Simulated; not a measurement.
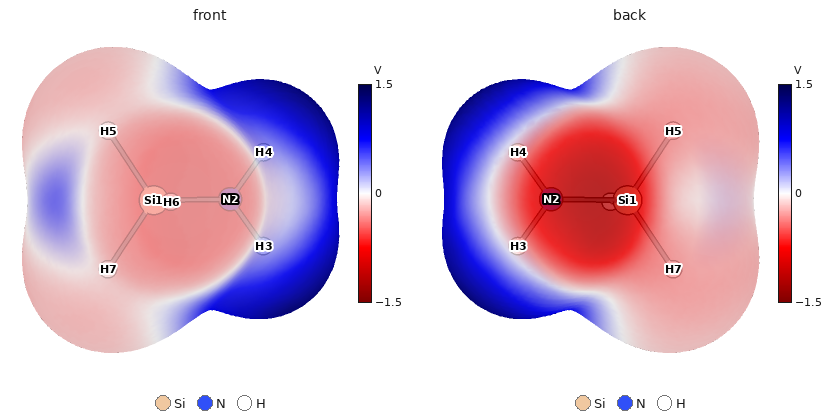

Figure. H₅NSi. The molecular electrostatic potential painted on the density surface at 0.001 e/bohr³, seen from the front and from behind; the colour scale runs from red (negative) to blue (positive).

The calculation used an electronic-structure code, RKS PBE-D4/def2-SVP.

```yaml
atoms:
  - { symbol: Si, position_ang: [0.0050, -0.0089, 0.0623] }
  - { symbol: N, position_ang: [0.0972, -0.1869, 1.7993] }
  - { symbol: H, position_ang: [-0.7826, -0.3063, 2.3097] }
  - { symbol: H, position_ang: [0.6995, 0.4637, 2.3116] }
  - { symbol: H, position_ang: [1.4107, -0.0357, -0.4727] }
  - { symbol: H, position_ang: [-0.6491, 1.2491, -0.4741] }
  - { symbol: H, position_ang: [-0.7793, -1.1750, -0.4746] }
```

Where is the surface potential most negative and most positive?

The most negative region (about −1.2 V) lies over N2, the most positive (about +1.3 V) over H3 and H4. N2 is a likely acceptor of a hydrogen bond.

Timing: the PBE-D4/def2-SVP relaxation behind this (7 atoms in its input) took 12 s of wall time on one thread of Arm Neoverse V2, with a peak memory of 0.1 GiB. The host was shared, and the program was a development build.
